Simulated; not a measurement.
Molecular dynamics, with input and output: GaPH$_{6}$ (part 1 of 3)

GaPH$_{6}$, computed with RKS B3LYP-D4/def2-SVP.

It belongs to a series of runs on one base structure; here: dynamics from the highest image of the converged band. Figures and captions count atoms from 1; the log counts them from 0 in places.

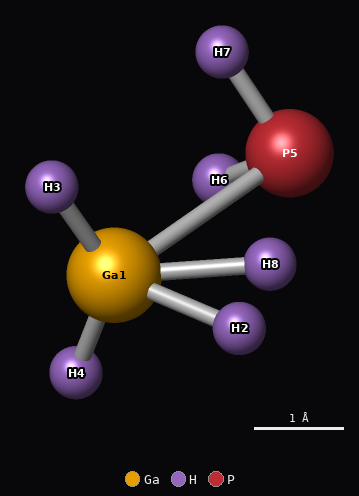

*The structure as given in the input (ball-and-stick view, seen at a tilt; atoms are numbered from 1 in the order of the input). Sticks mark near contacts.*

Results in brief

| quantity | value |
| --- | --- |
| outcome | finished |
| mean temperature over the second half | 1361 K |
| trajectory | 200 steps, 100 fs |
| ensemble | nve |
| temperature in the input | 300.0 K |
| time step | 0.5 fs |
| potential energy (last step) | −61755.6028 eV |
| mean-field energy (last step) | −61755.4309 eV |
| largest force (length of the vector) (last step) | 2.286 eV/Å |
| hardware | 1 thread of Arm Neoverse V1, 24 GiB of memory available, shared host |
| wall time | 8.6 min |
| peak memory | 0.18 GiB |

Remarks

So short a trajectory is not equilibrated.

The input
```yaml
crystal:
  periodic: [false, false, false]
  atoms:
    - { symbol: Ga, position_ang: [0.052446, -0.261344, -0.016231] }
    - { symbol: H, position_ang: [-0.088471, 0.166168, 1.657123] }
    - { symbol: H, position_ang: [1.497461, 0.08, -0.46118] }
    - { symbol: H, position_ang: [-1.372311, -0.164557, -0.619968] }
    - { symbol: P, position_ang: [0.161285, -2.67825, 1.183354] }
    - { symbol: H, position_ang: [-0.6781, -3.023036, 0.083108] }
    - { symbol: H, position_ang: [1.387458, -2.802753, 0.465666] }
    - { symbol: H, position_ang: [-0.010468, -0.925426, 1.611528] }
basis:
  gaussian: { orbitals: def2-SVP }
hamiltonian:
  xc: b3lyp
  dispersion: d4
md:
  timestep: 0.5
  n_steps: 200
  ensemble: nve
  temperature: 300.0
  initial_velocities: maxwell_boltzmann
  seed: 5295
```

Launched with:
```bash
dft run input.yaml --threads 1 --pin off --max-ram 2048MiB --backend cpu --events-out ev --progress --plain --runs-dir out
```

The program's output
```
Engine: dft, aarch64-unknown-linux-gnu
Functional definition: B3LYP
  parameter a0 = 0.2
  parameter ax = 0.72
  parameter ac = 0.81
  exchange = (1 - a0 - ax)*slater_x + ax*b88_x + a0*exact_x
  correlation = (1 - ac)*vwn_rpa_c + ac*lyp_c
849 factors; integrals over basis functions are off by at most 3.2e-4 eV
mean field evaluation 1: about -61753.7708 eV, gradient 2.4e1 eV
mean field evaluation 2: about -61753.7116 eV, gradient 2.9e1 eV
mean field evaluation 4: about -61754.6639 eV, gradient 5.7e-1 eV
mean field evaluation 8: about -61754.6623 eV, gradient 8.6e-3 eV
mean field -61754.66232953 eV, -2269.4419817968 hartree, gradient 1.1e-5 eV, S^2 0.000000; 0 other end points of the search recorded, 0 dependent functions left out
the calculation of the forces begins
reference -61754.66257008 eV, -2269.4419906366 hartree; 26, 26 occupied and 54, 54 virtual orbitals, 849 factors
md step     0: t =     0.00 fs  T =   300.0 K  F+E_penalty+E_count = -61754.91042859 eV  E_kin = 0.232668 eV  conserved = -61754.67776060 eV  (23 SCF iters)
these checks for a lower state are left out or cut short: starts, cluster_reference, orbital_swaps, neighbouring_geometries, increment
849 factors; integrals over basis functions are off by at most 3.2e-4 eV
mean field evaluation 16: about -61754.6626 eV, gradient 2.9e-3 eV
mean field -61754.66034287 eV, -2269.4419087883 hartree, gradient 3.6e-5 eV, S^2 0.000000; 0 other end points of the search recorded, 0 dependent functions left out
the calculation of the forces begins
reference -61754.66058342 eV, -2269.4419176285 hartree; 26, 26 occupied and 54, 54 virtual orbitals, 849 factors
md step     1: t =     0.50 fs  T =   297.6 K  F+E_penalty+E_count = -61754.90856669 eV  E_kin = 0.230802 eV  conserved = -61754.67776514 eV  (23 SCF iters, 3 dispersion substeps)
[... from here on the SCF iterations and repeated set-up lines of each step are left out, up to the last step ...]
md step     2: t =     1.00 fs  T =   289.9 K  F+E_penalty+E_count = -61754.90258721 eV  E_kin = 0.224850 eV  conserved = -61754.67773741 eV  (23 SCF iters, 3 dispersion substeps)
md step     3: t =     1.50 fs  T =   277.7 K  F+E_penalty+E_count = -61754.89301728 eV  E_kin = 0.215336 eV  conserved = -61754.67768113 eV  (23 SCF iters, 3 dispersion substeps)
md step     4: t =     2.00 fs  T =   262.1 K  F+E_penalty+E_count = -61754.88084513 eV  E_kin = 0.203241 eV  conserved = -61754.67760372 eV  (23 SCF iters, 3 dispersion substeps)
md step     5: t =     2.50 fs  T =   244.8 K  F+E_penalty+E_count = -61754.86739824 eV  E_kin = 0.189882 eV  conserved = -61754.67751633 eV  (23 SCF iters, 3 dispersion substeps)
md step     6: t =     3.00 fs  T =   227.9 K  F+E_penalty+E_count = -61754.85416997 eV  E_kin = 0.176738 eV  conserved = -61754.67743151 eV  (23 SCF iters, 3 dispersion substeps)
md step     7: t =     3.50 fs  T =   213.1 K  F+E_penalty+E_count = -61754.84262238 eV  E_kin = 0.165263 eV  conserved = -61754.67735963 eV  (23 SCF iters, 3 dispersion substeps)
md step     8: t =     4.00 fs  T =   202.0 K  F+E_penalty+E_count = -61754.83400665 eV  E_kin = 0.156698 eV  conserved = -61754.67730837 eV  (23 SCF iters, 3 dispersion substeps)
md step     9: t =     4.50 fs  T =   195.9 K  F+E_penalty+E_count = -61754.82923538 eV  E_kin = 0.151955 eV  conserved = -61754.67728072 eV  (23 SCF iters, 3 dispersion substeps)
md step    10: t =     5.00 fs  T =   195.4 K  F+E_penalty+E_count = -61754.82882985 eV  E_kin = 0.151554 eV  conserved = -61754.67727568 eV  (23 SCF iters, 3 dispersion substeps)
md step    11: t =     5.50 fs  T =   200.7 K  F+E_penalty+E_count = -61754.83292961 eV  E_kin = 0.155639 eV  conserved = -61754.67729033 eV  (23 SCF iters, 3 dispersion substeps)
md step    12: t =     6.00 fs  T =   211.5 K  F+E_penalty+E_count = -61754.84133360 eV  E_kin = 0.164011 eV  conserved = -61754.67732222 eV  (23 SCF iters, 3 dispersion substeps)
md step    13: t =     6.50 fs  T =   227.2 K  F+E_penalty+E_count = -61754.85354569 eV  E_kin = 0.176178 eV  conserved = -61754.67736788 eV  (23 SCF iters, 3 dispersion substeps)
md step    14: t =     7.00 fs  T =   246.8 K  F+E_penalty+E_count = -61754.86882839 eV  E_kin = 0.191405 eV  conserved = -61754.67742321 eV  (23 SCF iters, 3 dispersion substeps)
md step    15: t =     7.50 fs  T =   269.2 K  F+E_penalty+E_count = -61754.88627966 eV  E_kin = 0.208799 eV  conserved = -61754.67748114 eV  (23 SCF iters, 3 dispersion substeps)
md step    16: t =     8.00 fs  T =   293.2 K  F+E_penalty+E_count = -61754.90495893 eV  E_kin = 0.227429 eV  conserved = -61754.67753040 eV  (23 SCF iters, 3 dispersion substeps)
md step    17: t =     8.50 fs  T =   317.8 K  F+E_penalty+E_count = -61754.92406435 eV  E_kin = 0.246505 eV  conserved = -61754.67755921 eV  (23 SCF iters, 3 dispersion substeps)
md step    18: t =     9.00 fs  T =   342.4 K  F+E_penalty+E_count = -61754.94312058 eV  E_kin = 0.265561 eV  conserved = -61754.67755915 eV  (23 SCF iters, 3 dispersion substeps)
md step    19: t =     9.50 fs  T =   366.9 K  F+E_penalty+E_count = -61754.96211828 eV  E_kin = 0.284591 eV  conserved = -61754.67752698 eV  (24 SCF iters, 3 dispersion substeps)
md step    20: t =    10.00 fs  T =   392.1 K  F+E_penalty+E_count = -61754.98155892 eV  E_kin = 0.304091 eV  conserved = -61754.67746812 eV  (23 SCF iters, 3 dispersion substeps)
md step    21: t =    10.50 fs  T =   419.0 K  F+E_penalty+E_count = -61755.00237423 eV  E_kin = 0.324980 eV  conserved = -61754.67739424 eV  (23 SCF iters, 3 dispersion substeps)
md step    22: t =    11.00 fs  T =   449.2 K  F+E_penalty+E_count = -61755.02573584 eV  E_kin = 0.348414 eV  conserved = -61754.67732147 eV  (23 SCF iters, 3 dispersion substeps)
md step    23: t =    11.50 fs  T =   484.2 K  F+E_penalty+E_count = -61755.05278974 eV  E_kin = 0.375522 eV  conserved = -61754.67726815 eV  (23 SCF iters, 3 dispersion substeps)
md step    24: t =    12.00 fs  T =   524.9 K  F+E_penalty+E_count = -61755.08437036 eV  E_kin = 0.407118 eV  conserved = -61754.67725274 eV  (23 SCF iters, 3 dispersion substeps)
md step    25: t =    12.50 fs  T =   571.8 K  F+E_penalty+E_count = -61755.12074174 eV  E_kin = 0.443451 eV  conserved = -61754.67729116 eV  (23 SCF iters, 3 dispersion substeps)
md step    26: t =    13.00 fs  T =   624.0 K  F+E_penalty+E_count = -61755.16138279 eV  E_kin = 0.483988 eV  conserved = -61754.67739473 eV  (23 SCF iters, 3 dispersion substeps)
md step    27: t =    13.50 fs  T =   679.9 K  F+E_penalty+E_count = -61755.20483459 eV  E_kin = 0.527274 eV  conserved = -61754.67756044 eV  (23 SCF iters, 3 dispersion substeps)
md step    28: t =    14.00 fs  T =   736.2 K  F+E_penalty+E_count = -61755.24875607 eV  E_kin = 0.571000 eV  conserved = -61754.67775558 eV  (23 SCF iters, 3 dispersion substeps)
md step    29: t =    14.50 fs  T =   789.8 K  F+E_penalty+E_count = -61755.29044442 eV  E_kin = 0.612534 eV  conserved = -61754.67791024 eV  (23 SCF iters, 3 dispersion substeps)
md step    30: t =    15.00 fs  T =   838.1 K  F+E_penalty+E_count = -61755.32791285 eV  E_kin = 0.649973 eV  conserved = -61754.67793944 eV  (23 SCF iters, 3 dispersion substeps)
md step    31: t =    15.50 fs  T =   881.1 K  F+E_penalty+E_count = -61755.36112721 eV  E_kin = 0.683323 eV  conserved = -61754.67780391 eV  (23 SCF iters, 3 dispersion substeps)
md step    32: t =    16.00 fs  T =   921.8 K  F+E_penalty+E_count = -61755.39245528 eV  E_kin = 0.714874 eV  conserved = -61754.67758079 eV  (23 SCF iters, 3 dispersion substeps)
md step    33: t =    16.50 fs  T =   964.4 K  F+E_penalty+E_count = -61755.42538899 eV  E_kin = 0.747941 eV  conserved = -61754.67744782 eV  (23 SCF iters, 3 dispersion substeps)
md step    34: t =    17.00 fs  T =  1011.3 K  F+E_penalty+E_count = -61755.46188930 eV  E_kin = 0.784347 eV  conserved = -61754.67754258 eV  (23 SCF iters, 3 dispersion substeps)
md step    35: t =    17.50 fs  T =  1060.7 K  F+E_penalty+E_count = -61755.50044205 eV  E_kin = 0.822624 eV  conserved = -61754.67781760 eV  (23 SCF iters, 3 dispersion substeps)
md step    36: t =    18.00 fs  T =  1107.2 K  F+E_penalty+E_count = -61755.53680035 eV  E_kin = 0.858721 eV  conserved = -61754.67807904 eV  (23 SCF iters, 3 dispersion substeps)
md step    37: t =    18.50 fs  T =  1145.9 K  F+E_penalty+E_count = -61755.56685779 eV  E_kin = 0.888695 eV  conserved = -61754.67816276 eV  (23 SCF iters, 3 dispersion substeps)
md step    38: t =    19.00 fs  T =  1174.8 K  F+E_penalty+E_count = -61755.58917097 eV  E_kin = 0.911128 eV  conserved = -61754.67804312 eV  (23 SCF iters, 3 dispersion substeps)
md step    39: t =    19.50 fs  T =  1196.1 K  F+E_penalty+E_count = -61755.60543865 eV  E_kin = 0.927630 eV  conserved = -61754.67780885 eV  (23 SCF iters, 3 dispersion substeps)
md step    40: t =    20.00 fs  T =  1214.1 K  F+E_penalty+E_count = -61755.61916610 eV  E_kin = 0.941586 eV  conserved = -61754.67758034 eV  (22 SCF iters, 3 dispersion substeps)
md step    41: t =    20.50 fs  T =  1233.1 K  F+E_penalty+E_count = -61755.63376803 eV  E_kin = 0.956320 eV  conserved = -61754.67744779 eV  (23 SCF iters, 3 dispersion substeps)
md step    42: t =    21.00 fs  T =  1255.5 K  F+E_penalty+E_count = -61755.65117892 eV  E_kin = 0.973724 eV  conserved = -61754.67745494 eV  (23 SCF iters, 3 dispersion substeps)
md step    43: t =    21.50 fs  T =  1281.2 K  F+E_penalty+E_count = -61755.67124908 eV  E_kin = 0.993642 eV  conserved = -61754.67760666 eV  (23 SCF iters, 3 dispersion substeps)
md step    44: t =    22.00 fs  T =  1307.2 K  F+E_penalty+E_count = -61755.69168708 eV  E_kin = 1.013824 eV  conserved = -61754.67786307 eV  (23 SCF iters, 3 dispersion substeps)
md step    45: t =    22.50 fs  T =  1328.7 K  F+E_penalty+E_count = -61755.70861780 eV  E_kin = 1.030498 eV  conserved = -61754.67811978 eV  (23 SCF iters, 3 dispersion substeps)
md step    46: t =    23.00 fs  T =  1340.9 K  F+E_penalty+E_count = -61755.71818822 eV  E_kin = 1.039967 eV  conserved = -61754.67822140 eV  (23 SCF iters, 3 dispersion substeps)
md step    47: t =    23.50 fs  T =  1342.1 K  F+E_penalty+E_count = -61755.71895529 eV  E_kin = 1.040898 eV  conserved = -61754.67805700 eV  (23 SCF iters, 3 dispersion substeps)
md step    48: t =    24.00 fs  T =  1335.5 K  F+E_penalty+E_count = -61755.71348447 eV  E_kin = 1.035791 eV  conserved = -61754.67769394 eV  (23 SCF iters, 3 dispersion substeps)
md step    49: t =    24.50 fs  T =  1327.8 K  F+E_penalty+E_count = -61755.70721924 eV  E_kin = 1.029822 eV  conserved = -61754.67739748 eV  (23 SCF iters, 3 dispersion substeps)
md step    50: t =    25.00 fs  T =  1324.4 K  F+E_penalty+E_count = -61755.70453581 eV  E_kin = 1.027118 eV  conserved = -61754.67741802 eV  (23 SCF iters, 3 dispersion substeps)
md step    51: t =    25.50 fs  T =  1324.8 K  F+E_penalty+E_count = -61755.70515255 eV  E_kin = 1.027426 eV  conserved = -61754.67772664 eV  (23 SCF iters, 3 dispersion substeps)
md step    52: t =    26.00 fs  T =  1323.6 K  F+E_penalty+E_count = -61755.70456626 eV  E_kin = 1.026520 eV  conserved = -61754.67804658 eV  (23 SCF iters, 3 dispersion substeps)
md step    53: t =    26.50 fs  T =  1315.1 K  F+E_penalty+E_count = -61755.69807740 eV  E_kin = 1.019944 eV  conserved = -61754.67813319 eV  (23 SCF iters, 3 dispersion substeps)
md step    54: t =    27.00 fs  T =  1297.7 K  F+E_penalty+E_count = -61755.68443981 eV  E_kin = 1.006482 eV  conserved = -61754.67795737 eV  (23 SCF iters, 3 dispersion substeps)
md step    55: t =    27.50 fs  T =  1274.9 K  F+E_penalty+E_count = -61755.66640986 eV  E_kin = 0.988759 eV  conserved = -61754.67765109 eV  (23 SCF iters, 3 dispersion substeps)
md step    56: t =    28.00 fs  T =  1252.5 K  F+E_penalty+E_count = -61755.64876550 eV  E_kin = 0.971394 eV  conserved = -61754.67737173 eV  (23 SCF iters, 3 dispersion substeps)
md step    57: t =    28.50 fs  T =  1236.0 K  F+E_penalty+E_count = -61755.63583196 eV  E_kin = 0.958611 eV  conserved = -61754.67722105 eV  (22 SCF iters, 3 dispersion substeps)
md step    58: t =    29.00 fs  T =  1228.4 K  F+E_penalty+E_count = -61755.62993050 eV  E_kin = 0.952693 eV  conserved = -61754.67723785 eV  (23 SCF iters, 3 dispersion substeps)
md step    59: t =    29.50 fs  T =  1229.3 K  F+E_penalty+E_count = -61755.63082954 eV  E_kin = 0.953415 eV  conserved = -61754.67741484 eV  (24 SCF iters, 3 dispersion substeps)
md step    60: t =    30.00 fs  T =  1235.4 K  F+E_penalty+E_count = -61755.63581227 eV  E_kin = 0.958126 eV  conserved = -61754.67768668 eV  (24 SCF iters, 3 dispersion substeps)
md step    61: t =    30.50 fs  T =  1241.3 K  F+E_penalty+E_count = -61755.64063520 eV  E_kin = 0.962721 eV  conserved = -61754.67791409 eV  (24 SCF iters, 3 dispersion substeps)
md step    62: t =    31.00 fs  T =  1242.7 K  F+E_penalty+E_count = -61755.64172312 eV  E_kin = 0.963792 eV  conserved = -61754.67793113 eV  (24 SCF iters, 3 dispersion substeps)
md step    63: t =    31.50 fs  T =  1239.2 K  F+E_penalty+E_count = -61755.63873059 eV  E_kin = 0.961057 eV  conserved = -61754.67767369 eV  (24 SCF iters, 3 dispersion substeps)
md step    64: t =    32.00 fs  T =  1235.4 K  F+E_penalty+E_count = -61755.63540673 eV  E_kin = 0.958102 eV  conserved = -61754.67730506 eV  (24 SCF iters, 3 dispersion substeps)
md step    65: t =    32.50 fs  T =  1237.8 K  F+E_penalty+E_count = -61755.63709406 eV  E_kin = 0.959954 eV  conserved = -61754.67714049 eV  (24 SCF iters, 3 dispersion substeps)
md step    66: t =    33.00 fs  T =  1249.1 K  F+E_penalty+E_count = -61755.64613787 eV  E_kin = 0.968789 eV  conserved = -61754.67734862 eV  (24 SCF iters, 3 dispersion substeps)
md step    67: t =    33.50 fs  T =  1265.8 K  F+E_penalty+E_count = -61755.65948535 eV  E_kin = 0.981723 eV  conserved = -61754.67776205 eV  (23 SCF iters, 3 dispersion substeps)
md step    68: t =    34.00 fs  T =  1280.4 K  F+E_penalty+E_count = -61755.67110169 eV  E_kin = 0.993047 eV  conserved = -61754.67805502 eV  (23 SCF iters, 3 dispersion substeps)
md step    69: t =    34.50 fs  T =  1287.7 K  F+E_penalty+E_count = -61755.67670810 eV  E_kin = 0.998658 eV  conserved = -61754.67805051 eV  (24 SCF iters, 3 dispersion substeps)
md step    70: t =    35.00 fs  T =  1287.7 K  F+E_penalty+E_count = -61755.67649124 eV  E_kin = 0.998689 eV  conserved = -61754.67780239 eV  (24 SCF iters, 3 dispersion substeps)
md step    71: t =    35.50 fs  T =  1285.4 K  F+E_penalty+E_count = -61755.67437914 eV  E_kin = 0.996901 eV  conserved = -61754.67747860 eV  (23 SCF iters, 3 dispersion substeps)
md step    72: t =    36.00 fs  T =  1287.1 K  F+E_penalty+E_count = -61755.67546640 eV  E_kin = 0.998235 eV  conserved = -61754.67723092 eV  (24 SCF iters, 3 dispersion substeps)
md step    73: t =    36.50 fs  T =  1297.8 K  F+E_penalty+E_count = -61755.68363299 eV  E_kin = 1.006489 eV  conserved = -61754.67714393 eV  (24 SCF iters, 3 dispersion substeps)
md step    74: t =    37.00 fs  T =  1319.1 K  F+E_penalty+E_count = -61755.70025424 eV  E_kin = 1.023013 eV  conserved = -61754.67724092 eV  (23 SCF iters, 3 dispersion substeps)
md step    75: t =    37.50 fs  T =  1349.2 K  F+E_penalty+E_count = -61755.72383894 eV  E_kin = 1.046351 eV  conserved = -61754.67748762 eV  (23 SCF iters, 3 dispersion substeps)
md step    76: t =    38.00 fs  T =  1383.2 K  F+E_penalty+E_count = -61755.75052251 eV  E_kin = 1.072747 eV  conserved = -61754.67777539 eV  (24 SCF iters, 3 dispersion substeps)
md step    77: t =    38.50 fs  T =  1415.5 K  F+E_penalty+E_count = -61755.77577516 eV  E_kin = 1.097840 eV  conserved = -61754.67793511 eV  (24 SCF iters, 3 dispersion substeps)
md step    78: t =    39.00 fs  T =  1443.1 K  F+E_penalty+E_count = -61755.79705059 eV  E_kin = 1.119218 eV  conserved = -61754.67783266 eV  (24 SCF iters, 3 dispersion substeps)
md step    79: t =    39.50 fs  T =  1467.6 K  F+E_penalty+E_count = -61755.81576381 eV  E_kin = 1.138245 eV  conserved = -61754.67751870 eV  (24 SCF iters, 3 dispersion substeps)
md step    80: t =    40.00 fs  T =  1494.6 K  F+E_penalty+E_count = -61755.83643085 eV  E_kin = 1.159164 eV  conserved = -61754.67726646 eV  (24 SCF iters, 3 dispersion substeps)
md step    81: t =    40.50 fs  T =  1528.3 K  F+E_penalty+E_count = -61755.86262073 eV  E_kin = 1.185268 eV  conserved = -61754.67735282 eV  (23 SCF iters, 3 dispersion substeps)
md step    82: t =    41.00 fs  T =  1566.9 K  F+E_penalty+E_count = -61755.89299299 eV  E_kin = 1.215236 eV  conserved = -61754.67775729 eV  (24 SCF iters, 3 dispersion substeps)
md step    83: t =    41.50 fs  T =  1603.3 K  F+E_penalty+E_count = -61755.92160305 eV  E_kin = 1.243427 eV  conserved = -61754.67817579 eV  (24 SCF iters, 3 dispersion substeps)
md step    84: t =    42.00 fs  T =  1629.7 K  F+E_penalty+E_count = -61755.94227791 eV  E_kin = 1.263945 eV  conserved = -61754.67833259 eV  (24 SCF iters, 3 dispersion substeps)
md step    85: t =    42.50 fs  T =  1643.4 K  F+E_penalty+E_count = -61755.95272213 eV  E_kin = 1.274536 eV  conserved = -61754.67818600 eV  (24 SCF iters, 3 dispersion substeps)
md step    86: t =    43.00 fs  T =  1647.0 K  F+E_penalty+E_count = -61755.95525933 eV  E_kin = 1.277382 eV  conserved = -61754.67787730 eV  (24 SCF iters, 3 dispersion substeps)
md step    87: t =    43.50 fs  T =  1646.8 K  F+E_penalty+E_count = -61755.95475090 eV  E_kin = 1.277169 eV  conserved = -61754.67758218 eV  (24 SCF iters, 3 dispersion substeps)
md step    88: t =    44.00 fs  T =  1648.4 K  F+E_penalty+E_count = -61755.95585573 eV  E_kin = 1.278434 eV  conserved = -61754.67742127 eV  (25 SCF iters, 3 dispersion substeps)
md step    89: t =    44.50 fs  T =  1655.2 K  F+E_penalty+E_count = -61755.96112763 eV  E_kin = 1.283683 eV  conserved = -61754.67744485 eV  (24 SCF iters, 3 dispersion substeps)
md step    90: t =    45.00 fs  T =  1666.7 K  F+E_penalty+E_count = -61755.97024080 eV  E_kin = 1.292604 eV  conserved = -61754.67763692 eV  (24 SCF iters, 3 dispersion substeps)
md step    91: t =    45.50 fs  T =  1679.2 K  F+E_penalty+E_count = -61755.98021619 eV  E_kin = 1.302308 eV  conserved = -61754.67790813 eV  (24 SCF iters, 3 dispersion substeps)
md step    92: t =    46.00 fs  T =  1687.4 K  F+E_penalty+E_count = -61755.98681093 eV  E_kin = 1.308710 eV  conserved = -61754.67810103 eV  (24 SCF iters, 3 dispersion substeps)
md step    93: t =    46.50 fs  T =  1687.8 K  F+E_penalty+E_count = -61755.98701667 eV  E_kin = 1.308965 eV  conserved = -61754.67805150 eV  (24 SCF iters, 3 dispersion substeps)
md step    94: t =    47.00 fs  T =  1681.1 K  F+E_penalty+E_count = -61755.98153622 eV  E_kin = 1.303805 eV  conserved = -61754.67773127 eV  (23 SCF iters, 3 dispersion substeps)
md step    95: t =    47.50 fs  T =  1673.3 K  F+E_penalty+E_count = -61755.97508724 eV  E_kin = 1.297735 eV  conserved = -61754.67735190 eV  (23 SCF iters, 3 dispersion substeps)
md step    96: t =    48.00 fs  T =  1671.0 K  F+E_penalty+E_count = -61755.97318592 eV  E_kin = 1.295945 eV  conserved = -61754.67724120 eV  (23 SCF iters, 3 dispersion substeps)
md step    97: t =    48.50 fs  T =  1676.1 K  F+E_penalty+E_count = -61755.97740285 eV  E_kin = 1.299885 eV  conserved = -61754.67751804 eV  (23 SCF iters, 3 dispersion substeps)
md step    98: t =    49.00 fs  T =  1683.6 K  F+E_penalty+E_count = -61755.98367716 eV  E_kin = 1.305722 eV  conserved = -61754.67795467 eV  (23 SCF iters, 3 dispersion substeps)
md step    99: t =    49.50 fs  T =  1685.7 K  F+E_penalty+E_count = -61755.98555729 eV  E_kin = 1.307331 eV  conserved = -61754.67822655 eV  (24 SCF iters, 3 dispersion substeps)
```
